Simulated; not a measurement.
# Bond angles in NaFeSi₂O₆ glass

A NaFeSi₂O₆ glass at 2.88 g/cm³. 150 atoms were held at 4500 K as a melt, then quenched to 300 K at 20 K/ps, with the pair potential of Pedone and co-workers (2006). After that cell and atoms were relaxed with PBE, which took the density from 2.76 to 2.88 g/cm³.

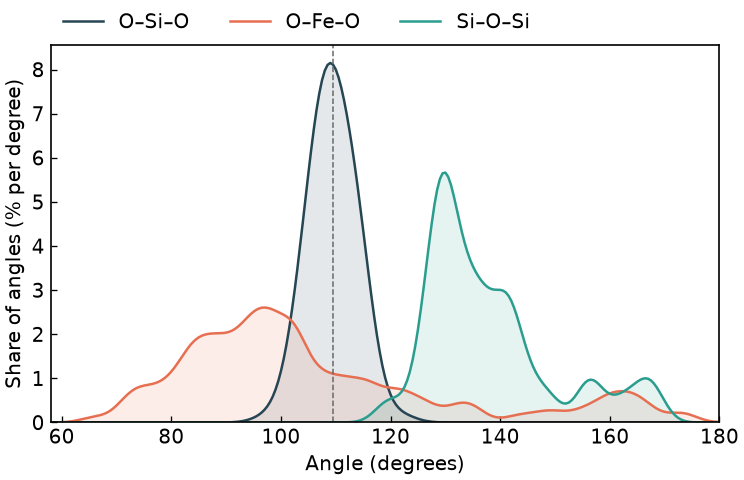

The O–Si–O angles average 109.4° with a standard deviation of 4.1°; every Si atom has four neighbours, and a regular tetrahedron has 109.5° (dashed). The O–Fe–O angles average 106.3° with a standard deviation of 25.2°; 6 of the 15 Fe atoms have four neighbours, 5 five and 4 six, counted to 2.6 Å. The Si–O–Si angles average 138.0° with a standard deviation of 11.8°. The curves are smoothed by 2.5°.

Values given without a source come from calculations.

Measured cost: 25 min on 16 threads of Arm Neoverse V1, shared host (cell relaxation, PBE, spin-polarised, NaFeSi2O6, 150 atoms, k-mesh 1×1×1, cutoff 420 eV).
